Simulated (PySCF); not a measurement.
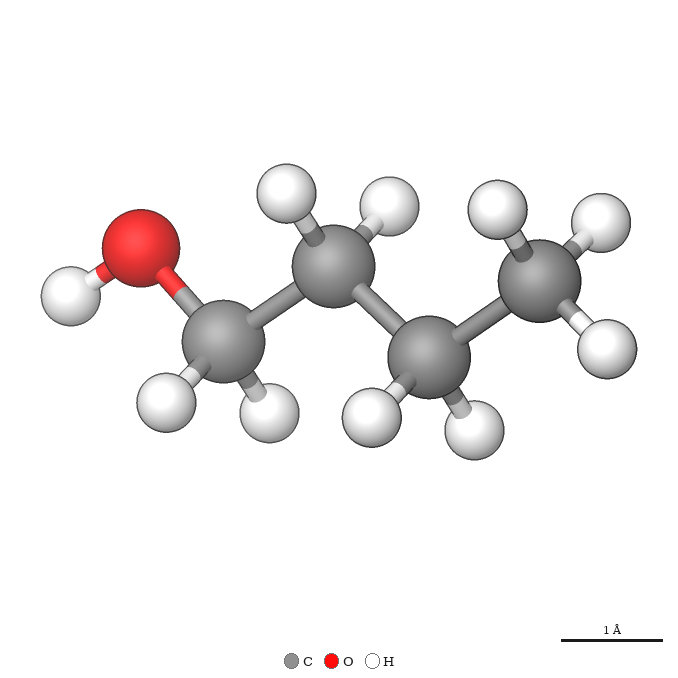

The geometry was computed by an optimisation with PBE0-D3(BJ)/def2-SVP. No frequency run is at hand to confirm it as a minimum.

Q: Which formula does it have?

A: C4H10O, 15 atoms: 4 carbon, 10 hydrogen and 1 oxygen.

Q: Count the bonded pairs by element.

A: 9 C–H, 3 C–C, 1 C–O, 1 O–H.

Q: Name some functional groups or characteristic bonds that it holds.

A: Among them: alcohol.

Q: Write the SMILES.

A: CCCCO

Cost: the PBE0-D3(BJ)/def2-SVP geometry optimisation behind this (15 atoms in its input) took 63 s (wall time) on one thread (processor not recorded).
